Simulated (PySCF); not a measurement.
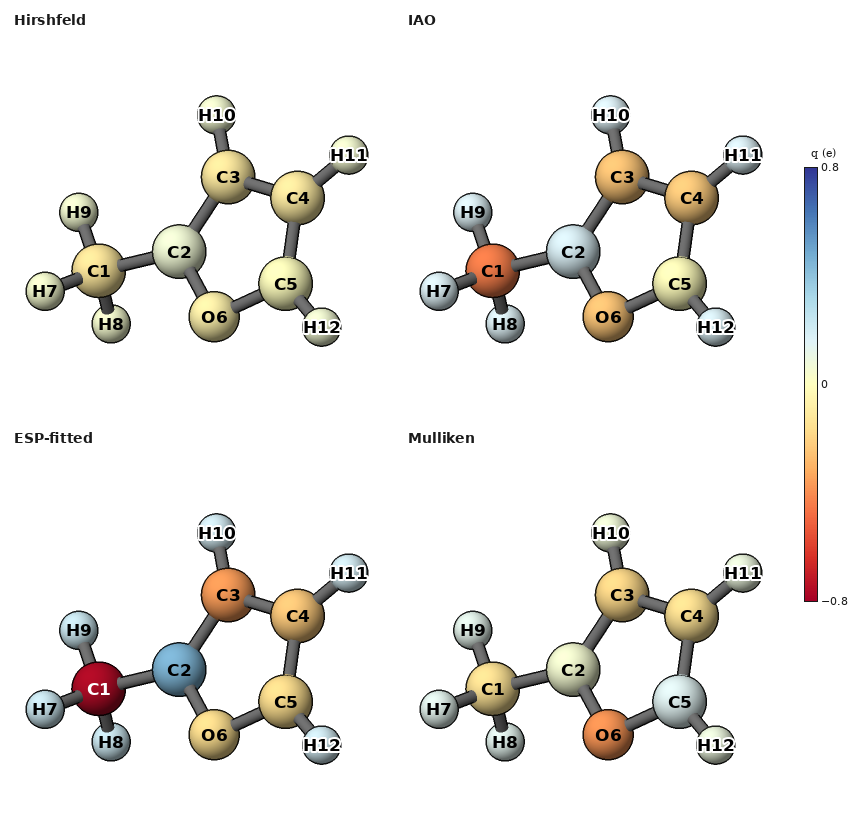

Atomic charges of one calculation by 4 schemes, on one colour scale. The computed structure is the end point of a GFN2-xTB optimisation. No frequency run is at hand to confirm it as a minimum. Method: PBE0/pcSseg-1 (PySCF 2.14.0).

> Which scheme gives the most polar picture (largest mean size of the charges)?

The ESP-fitted charges are the largest in size here, and the Hirshfeld charges the smallest.

> On which atom do the schemes disagree most?

On C1 (from −0.76 to −0.12 e).

List the charges (e), one line for each set of equivalent atoms.

```csv
atom,Hirshfeld,IAO,ESP-fitted,Mulliken
C1,−0.12,−0.44,−0.76,−0.14
C2,0.06,0.17,0.44,0.05
C3,−0.10,−0.24,−0.36,−0.18
C4,−0.10,−0.22,−0.23,−0.15
C5,0.00,−0.01,−0.16,0.15
O6,−0.07,−0.24,−0.16,−0.38
"H7, H8",0.05,0.16,0.22,0.13
H9,0.06,0.16,0.21,0.13
H10,0.05,0.16,0.19,0.07
H11,0.05,0.16,0.19,0.09
H12,0.06,0.17,0.20,0.09
```

Time and hardware: the PBE0/pcSseg-1 NMR shielding run behind this (12 atoms in its input) took 10 s on one thread (processor not recorded).
